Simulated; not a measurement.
# States layer by layer in two layers of 1T-MnBr₂

The density of states of two layers of 1T-MnBr₂, projected onto the atoms of each layer (r²SCAN-D4, 18 × 18 k-points in the plane). Symbols along the top name the layers, the dashed line is the valence edge. The brightest or darkest 1 % of values share one colour.

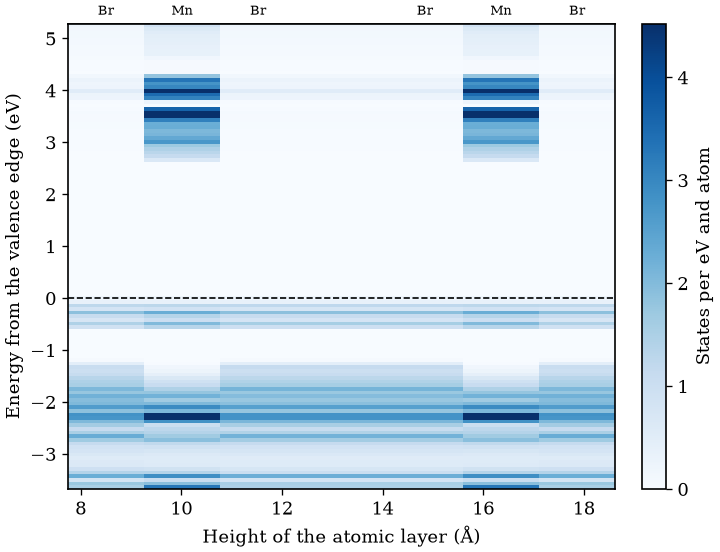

On this mesh of k-points the gap is 2.62 eV, and no layer has states in it. In the top 1 eV of the valence band the Mn layers at 10.0 and 16.4 Å have the most states per atom (0.72 per eV), in the lowest 1 eV of the conduction band the Mn layers at 10.0 and 16.4 Å (2.44). Whether such a sheet can be made isn't tested here.

Unless a measurement is named, the values are calculated.

Cost of the run (SCF and DOS, r2SCAN-D4, spin-polarised, MnBr2, 6 atoms, k-mesh 18×18×1, cutoff 500 eV): 2 min of wall time on 4 threads of Arm Neoverse V2, shared host.
